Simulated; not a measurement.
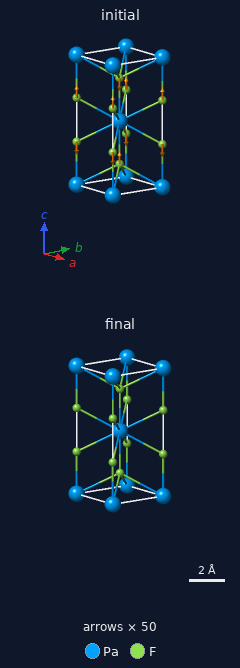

The structure of solid PaF$_{2}$ (built on the MoSi2 type) (coarse preliminary run) before (top) and after (bottom) a relaxation, at one scale. The orange arrows give the displacements (the part carried along by the change of the cell is left out), magnified 50 times.

Style: ball-and-stick. Shown: the conventional cell (2 times the calculation's cell), from a free direction. Lengths and directions refer to the drawn axes.

Case: volume 15.926 Å^3/atom.

Theory: DFT PBE+U, scalar-relativistic, plane waves, PAW. Settings: plane-wave cutoff 420 eV; k-point mesh 8 × 8 × 8; occupations gaussian; smearing width 0.05 eV; U Pa 3.0 eV; collinear spin; cell relaxed at fixed volume; force threshold 0.04 eV/Å; at most 40 steps.

What changed between the two?

Answer. The largest moves relative to the cell, 0.015 Å, are those of F atoms. Pa stays in place. The drawn cell changes at constant volume: a 3.468 → 3.461 Å (−0.2 %), b 3.585 → 3.648 Å (+1.8 %), c 7.686 → 7.569 Å (−1.5 %). Near-neighbour distances that change, for instance: Pa–Pa 3.585 → 3.648 Å, F–Pa 2.542 → 2.488 Å, F–Pa 2.811 → 2.829 Å, Pa–Pa 3.468 → 3.461 Å. The space group stays C2/m (No. 12). After 2 accepted moves (3 points after the start) the energy has fallen by 3.1 meV per atom. Largest force component: 0.045 eV/Å at the start, 0.023 eV/Å at the end. The pressure goes from −0.53 to 0.48 GPa. At 1 point the geometry stayed and the basis and grid were re-selected for the new cell (energy shift of 0.3 meV per atom at most each time).

Run time: the PBE+U fixed-volume relaxation behind this (3 atoms in its input) took 2.5 min (wall time) on 2 threads (processor not recorded). The program was a development build.
